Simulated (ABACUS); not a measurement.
**CsLiCr$_{2}$Te$_{2}$S$_{3}$: band-structure run (part 1 of 2)**

CsLiCr$_{2}$Te$_{2}$S$_{3}$ (R32, 9 atoms in the cell), computed with Kohn-Sham DFT of a periodic cell, PBE, PseudoDojo NC FR 0.4 PBE standard, spin-polarised (ABACUS 3.10.1).

The structure was built on a prototype by a generator; it need not be a known phase. It belongs to a series of runs on one base structure; here: bands on the converged density.

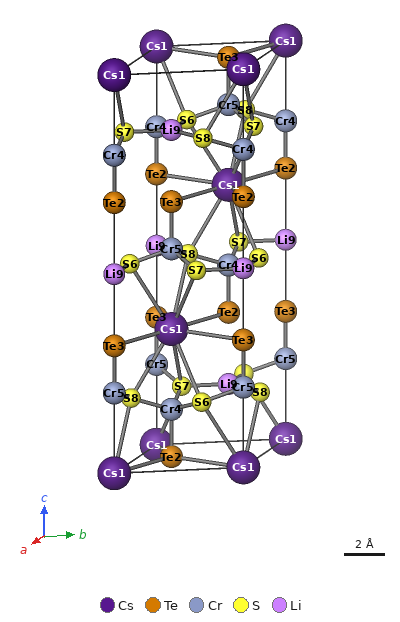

**Figure 1.** The structure as given in the input (ball-and-stick view of the cell 3 times as large as that of the calculation, set on its symmetry axes, seen slightly off an axis; atoms are numbered from 1 in the order of the input).

## Input
```
INPUT_PARAMETERS
suffix              CsLiCr2Te2S3
calculation         nscf
basis_type          lcao
pseudo_dir          ./
orbital_dir         ./
symmetry            -1
dft_functional      pbe
ecutwfc             100.0
pseudo_rcut         7
nspin               2
nbands              63
ks_solver           genelpa
smearing_method     fd
smearing_sigma      0.00367493
scf_thr             1e-07
scf_nmax            100
mixing_type         broyden
mixing_beta         0.4
init_chg            file
out_band            1
```

## File STRU
```
ATOMIC_SPECIES
Cs 132.9055 Cs.upf
Te 127.6000 Te.upf
Cr 51.9961 Cr.upf
S 32.0600 S.upf
Li 6.9400 Li.upf

NUMERICAL_ORBITAL
Cs_confined-atom_10au_3s2p2d.orb
Te_confined-atom_8au_2s2p2d.orb
Cr_confined-atom_7au_3s2p2d1f.orb
S_confined-atom_7au_2s2p1d.orb
Li_confined-atom_8au_3s1p.orb

LATTICE_CONSTANT
1.8897261246

LATTICE_VECTORS
3.3192900000 1.9163900000 6.8798200000
-3.3192900000 1.9163900000 6.8798200000
0.0000000000 -3.8327900000 6.8798200000

ATOMIC_POSITIONS
Direct

Cs
0.0
1
0.0000000000 0.0000000000 0.0000000000 1 1 1 mag 0

Te
0.0
2
0.6799000000 0.6799000000 0.6799000000 1 1 1 mag 0
0.3201000000 0.3201000000 0.3201000000 1 1 1 mag 0

Cr
0.0
2
0.7984800000 0.7984800000 0.7984800000 1 1 1 mag 3
0.2015200000 0.2015200000 0.2015200000 1 1 1 mag 3

S
0.0
3
0.1362600000 0.8637400000 0.5000000000 1 1 1 mag 0
0.5000000000 0.1362600000 0.8637400000 1 1 1 mag 0
0.8637400000 0.5000000000 0.1362600000 1 1 1 mag 0

Li
0.0
1
0.5000000000 0.5000000000 0.5000000000 1 1 1 mag 0
```

## File KPT
```
K_POINTS
13
Line
0.00000000 0.00000000 0.00000000 6 // G
0.50000000 0.00000000 0.00000000 6 // L
0.50000000 0.21839444 -0.21839444 1 // B1
0.78160556 0.50000000 0.21839444 6 // B
0.50000000 0.50000000 0.50000000 6 // Z
0.00000000 0.00000000 0.00000000 6 // G
0.35919722 0.00000000 -0.35919722 1 // X
0.64080278 0.35919722 0.00000000 6 // Q
0.50000000 0.50000000 0.00000000 6 // F
0.64080278 0.64080278 0.21839444 6 // P1
0.50000000 0.50000000 0.50000000 1 // Z
0.50000000 0.00000000 0.00000000 6 // L
0.78160556 0.35919722 0.35919722 1 // P
```

Run on 4 threads of Intel Xeon (Granite Rapids), 192 GiB of memory available, shared host.

Run as:
```bash
OMP_NUM_THREADS=1 mpirun -np 4 abacus > log
```

## The program's output
```
ABACUS v3.10.1

               Atomic-orbital Based Ab-initio Computation at UStc

 ------------------------------------------------------------------------------------

 READING GENERAL INFORMATION
                           global_out_dir = OUT.CsLiCr2Te2S3/
                           global_in_card = INPUT
                               pseudo_dir = ./
                              orbital_dir = ./
                                    DSIZE = 4
                                    GSIZE = 1

 READING UNITCELL INFORMATION
                                    ntype = 5
                  lattice constant (Bohr) = 1.88973
              lattice constant (Angstrom) = 1

 READING ATOM TYPE 1
                               atom label = Cs
                      L=0, number of zeta = 3
                      L=1, number of zeta = 2
                      L=2, number of zeta = 2
             number of atom for this type = 1
               magnetization of element 1 = 0

 READING ATOM TYPE 2
                               atom label = Te
                      L=0, number of zeta = 2
                      L=1, number of zeta = 2
                      L=2, number of zeta = 2
             number of atom for this type = 2
               magnetization of element 2 = 0

 READING ATOM TYPE 3
                               atom label = Cr
                      L=0, number of zeta = 3
                      L=1, number of zeta = 2
                      L=2, number of zeta = 2
                      L=3, number of zeta = 1
             number of atom for this type = 2
               magnetization of element 3 = 3

 READING ATOM TYPE 4
                               atom label = S
                      L=0, number of zeta = 2
                      L=1, number of zeta = 2
                      L=2, number of zeta = 1
             number of atom for this type = 3
               magnetization of element 4 = 0

 READING ATOM TYPE 5
                               atom label = Li
                      L=0, number of zeta = 3
                      L=1, number of zeta = 1
             number of atom for this type = 1
               magnetization of element 5 = 0

                        TOTAL ATOM NUMBER = 9
DIRECT COORDINATES
    atom                   x                   y                   z     mag                  vx                  vy                  vz
taud_Cs1            0.0000000000        0.0000000000        0.0000000000  0.0000        0.0000000000        0.0000000000        0.0000000000
taud_Te1            0.6799000000        0.6799000000        0.6799000000  0.0000        0.0000000000        0.0000000000        0.0000000000
taud_Te2            0.3201000000        0.3201000000        0.3201000000  0.0000        0.0000000000        0.0000000000        0.0000000000
taud_Cr1            0.7984800000        0.7984800000        0.7984800000  3.0000        0.0000000000        0.0000000000        0.0000000000
taud_Cr2            0.2015200000        0.2015200000        0.2015200000  3.0000        0.0000000000        0.0000000000        0.0000000000
taud_S1            0.1362600000        0.8637400000        0.5000000000  0.0000        0.0000000000        0.0000000000        0.0000000000
taud_S2            0.5000000000        0.1362600000        0.8637400000  0.0000        0.0000000000        0.0000000000        0.0000000000
taud_S3            0.8637400000        0.5000000000        0.1362600000  0.0000        0.0000000000        0.0000000000        0.0000000000
taud_Li1            0.5000000000        0.5000000000        0.5000000000  0.0000        0.0000000000        0.0000000000        0.0000000000

                          Volume (Bohr^3) = 1771.96
                             Volume (A^3) = 262.578

 Lattice vectors: (Cartesian coordinate: in unit of a_0)
             +3.31929            +1.91639            +6.87982
             -3.31929            +1.91639            +6.87982
                   +0            -3.83279            +6.87982
 Reciprocal vectors: (Cartesian coordinate: in unit of 2 pi/a_0)
            +0.150635          +0.0869689          +0.0484509
            -0.150635          +0.0869689          +0.0484509
                   +0           -0.173938          +0.0484508
 The esolver type has been set to : ksdft_lcao

                PAO radial cut off (Bohr) = 7

 Read in pseudopotential file is Cs.upf
                     pseudopotential type = NC
          exchange-correlation functional = PBE
                 nonlocal core correction = 1
                        valence electrons = 9
                                     lmax = 3
                           number of zeta = 3
                     number of projectors = 8
                           L of projector = 0
                           L of projector = 0
                           L of projector = 1
                           L of projector = 1
                           L of projector = 2
                           L of projector = 2
                           L of projector = 3
                           L of projector = 3
                PAO radial cut off (Bohr) = 7

 Read in pseudopotential file is Te.upf
                     pseudopotential type = NC
          exchange-correlation functional = PBE
                 nonlocal core correction = 1
                        valence electrons = 16
                                     lmax = 2
                           number of zeta = 3
                     number of projectors = 6
                           L of projector = 0
                           L of projector = 0
                           L of projector = 1
                           L of projector = 1
                           L of projector = 2
                           L of projector = 2
                PAO radial cut off (Bohr) = 7

 Read in pseudopotential file is Cr.upf
                     pseudopotential type = NC
          exchange-correlation functional = PBE
                 nonlocal core correction = 1
                        valence electrons = 14
                                     lmax = 2
                           number of zeta = 4
                     number of projectors = 6
                           L of projector = 0
                           L of projector = 0
                           L of projector = 1
                           L of projector = 1
                           L of projector = 2
                           L of projector = 2
                PAO radial cut off (Bohr) = 7

 Read in pseudopotential file is S.upf
                     pseudopotential type = NC
          exchange-correlation functional = PBE
                 nonlocal core correction = 1
                        valence electrons = 6
                                     lmax = 2
                           number of zeta = 2
                     number of projectors = 6
                           L of projector = 0
                           L of projector = 0
                           L of projector = 1
                           L of projector = 1
                           L of projector = 2
                           L of projector = 2
                PAO radial cut off (Bohr) = 7

 Read in pseudopotential file is Li.upf
                     pseudopotential type = NC
          exchange-correlation functional = PBE
                 nonlocal core correction = 0
                        valence electrons = 3
                                     lmax = 1
                           number of zeta = 2
                     number of projectors = 4
                           L of projector = 0
                           L of projector = 0
                           L of projector = 1
                           L of projector = 1
     initial pseudo atomic orbital number = 57
 The readin total magnetization is 6

 SETUP THE ELECTRONS NUMBER
            electron number of element Cs = 9
      total electron number of element Cs = 9
            electron number of element Te = 16
      total electron number of element Te = 32
            electron number of element Cr = 14
      total electron number of element Cr = 28
             electron number of element S = 6
       total electron number of element S = 18
            electron number of element Li = 3
      total electron number of element Li = 3
            AUTOSET number of electrons:  = 90
                           occupied bands = 45
                                   NLOCAL = 152
                                   NBANDS = 63
                                   NBANDS = 63
                                   NLOCAL = 152

%%%%%%%%%%%%%%%%%%%%%%%%%%%%%%%%%%%%%%%%%%%%%%%%%%%%%%%%%%%%%%%%%%%%%%%%%%%%%%%%%%%%%%%%%%%%%%%%%%%%%%%%%%
 Warning: the number of valence electrons in pseudopotential > 1 for Cs: [Xe] 6s1
 Warning: the number of valence electrons in pseudopotential > 6 for Te: [Kr] 4d10 5s2 5p4
 Warning: the number of valence electrons in pseudopotential > 6 for Cr: [Ar] 3d5 4s1
 Warning: the number of valence electrons in pseudopotential > 1 for Li: [He] 2s1
 Pseudopotentials with additional electrons can yield (more) accurate outcomes, but may be less efficient.
 If you're confident that your chosen pseudopotential is appropriate, you can safely ignore this warning.
%%%%%%%%%%%%%%%%%%%%%%%%%%%%%%%%%%%%%%%%%%%%%%%%%%%%%%%%%%%%%%%%%%%%%%%%%%%%%%%%%%%%%%%%%%%%%%%%%%%%%%%%%%

 SETUP THE PLANE WAVE BASIS
 energy cutoff for charge/potential (unit:Ry) = 400
            fft grid for charge/potential = [ 96, 96, 96 ]
                        fft grid division = [ 4, 4, 4 ]
        big fft grid for charge/potential = [ 24, 24, 24 ]
                                     nbxx = 3456
                                     nrxx = 221184

 SETUP PLANE WAVES FOR CHARGE/POTENTIAL
                    number of plane waves = 239213
                         number of sticks = 5387

 PARALLEL PW FOR CHARGE/POTENTIAL
     PROC   COLUMNS(POT)             PW
        1           1347          59804
        2           1347          59803
        3           1347          59804
        4           1346          59802
 --------------- sum -------------------
        4           5387         239213
                            number of |g| = 40931
                                  max |g| = 36.1789
                                  min |g| = 0.0326019

----------- Double Check Mixing Parameters Begin ------------
mixing_type: broyden
mixing_beta: 0.4
mixing_gg0: 1
mixing_gg0_min: 0.1
mixing_beta_mag: 1.6
mixing_gg0_mag: 0
mixing_ndim: 8
----------- Double Check Mixing Parameters End ------------

 SETUP K-POINTS
                                    nspin = 2
                                   nkstot = 58
K-POINTS DIRECT COORDINATES
 KPOINTS    DIRECT_X    DIRECT_Y    DIRECT_Z  WEIGHT
       1  0.00000000  0.00000000  0.00000000  1.0000
       2  0.08333333  0.00000000  0.00000000  1.0000
       3  0.16666667  0.00000000  0.00000000  1.0000
       4  0.25000000  0.00000000  0.00000000  1.0000
       5  0.33333333  0.00000000  0.00000000  1.0000
       6  0.41666667  0.00000000  0.00000000  1.0000
       7  0.50000000  0.00000000  0.00000000  1.0000
       8  0.50000000  0.03639907 -0.03639907  1.0000
       9  0.50000000  0.07279815 -0.07279815  1.0000
      10  0.50000000  0.10919722 -0.10919722  1.0000
      11  0.50000000  0.14559629 -0.14559629  1.0000
      12  0.50000000  0.18199537 -0.18199537  1.0000
      13  0.50000000  0.21839444 -0.21839444  1.0000
      14  0.78160556  0.50000000  0.21839444  1.0000
      15  0.73467130  0.50000000  0.26532870  1.0000
      16  0.68773704  0.50000000  0.31226296  1.0000
      17  0.64080278  0.50000000  0.35919722  1.0000
      18  0.59386852  0.50000000  0.40613148  1.0000
      19  0.54693426  0.50000000  0.45306574  1.0000
      20  0.50000000  0.50000000  0.50000000  1.0000
      21  0.41666667  0.41666667  0.41666667  1.0000
      22  0.33333333  0.33333333  0.33333333  1.0000
      23  0.25000000  0.25000000  0.25000000  1.0000
      24  0.16666667  0.16666667  0.16666667  1.0000
      25  0.08333333  0.08333333  0.08333333  1.0000
      26  0.00000000  0.00000000  0.00000000  1.0000
      27  0.05986620  0.00000000 -0.05986620  1.0000
      28  0.11973241  0.00000000 -0.11973241  1.0000
      29  0.17959861  0.00000000 -0.17959861  1.0000
      30  0.23946481  0.00000000 -0.23946481  1.0000
[... 28 further k points ...]

           k-point number in this process = 58
       minimum distributed K point number = 58
                             nks(nspin=2) = 116
                          nkstot(nspin=2) = 116

[... K-POINTS CARTESIAN COORDINATES: 116 rows ...]

[... K-POINTS DIRECT COORDINATES: 116 rows ...]

 SETUP PLANE WAVES FOR WAVE FUNCTIONS
     energy cutoff for wavefunc (unit:Ry) = 100
              fft grid for wave functions = [ 96, 96, 96 ]
                    number of plane waves = 33451
                         number of sticks = 1453

 PARALLEL PW FOR WAVE FUNCTIONS
     PROC   COLUMNS(POT)             PW
        1            363           8362
        2            363           8362
        3            363           8364
        4            364           8363
 --------------- sum -------------------
        4           1453          33451

 SET NONLOCAL PSEUDOPOTENTIAL PROJECTORS
 SET NONLOCAL PSEUDOPOTENTIAL PROJECTORS
 SET NONLOCAL PSEUDOPOTENTIAL PROJECTORS
 SET NONLOCAL PSEUDOPOTENTIAL PROJECTORS
 SET NONLOCAL PSEUDOPOTENTIAL PROJECTORS
 max number of nonlocal projetors among all species is 8

 -------------------------------------------
 NONSELF-CONSISTENT
 -------------------------------------------

 SETUP SEARCHING RADIUS FOR PROGRAM TO SEARCH ADJACENT ATOMS
                  longest orb rcut (Bohr) = 10
   longest nonlocal projector rcut (Bohr) = 2.3
                     search radius (Bohr) = 24.6
              searching radius is (Bohr)) = 24.6
         searching radius unit is (Bohr)) = 1.89
                         PeriodicBoundary = 1
                        Radius(unit:lat0) = 13
                                   glayer = [ 4, 4, 4 ]
                             glayer_minus = [ 3, 3, 3 ]

Find the coordinate range of the input atom(unit:lat0).
                                  min_tau = [ -22.3, -25.1, -61.9 ]
                                  max_tau = [ 21.1, 25.1, 78.4 ]
                                BoxNumber = [ 7, 7, 7 ]

 SETUP EXTENDED REAL SPACE GRID FOR GRID INTEGRATION
                          real space grid = [ 96, 96, 96 ]
                 big cell numbers in grid = [ 24, 24, 24 ]
             meshcell numbers in big cell = [ 4, 4, 4 ]
                        extended fft grid = [ 23, 23, 23 ]
                dimension of extened grid = [ 71, 71, 71 ]
                            UnitCellTotal = 27
              Atom number in sub-FFT-grid = 9
    Local orbitals number in sub-FFT-grid = 152
                                ParaV.nnr = 71748
                                 init_chg = file
 try to read charge from file
 Read in the charge density: OUT.CsLiCr2Te2S3//CsLiCr2Te2S3-CHARGE-DENSITY.restart

 LCAO ALGORITHM --------------- ION=   1  ELEC=   1--------------------------------
[... levels at 116 k points of this process ...]

          total magnetism (Bohr mag/cell) = 4.01163
       absolute magnetism (Bohr mag/cell) = 6.52145
                        nelec for spin up = 47.0058
                      nelec for spin down = 42.9942

 Density error is 0.00000000000
----------------------------------------------------------
     Energy           Rydberg                 eV
```

The ABACUS run behind this (9 atoms in its input, one SCF iteration) needed 6.3 s on 4 MPI ranks of Intel Xeon 6975P-C (Granite Rapids). The machine was shared with other jobs.
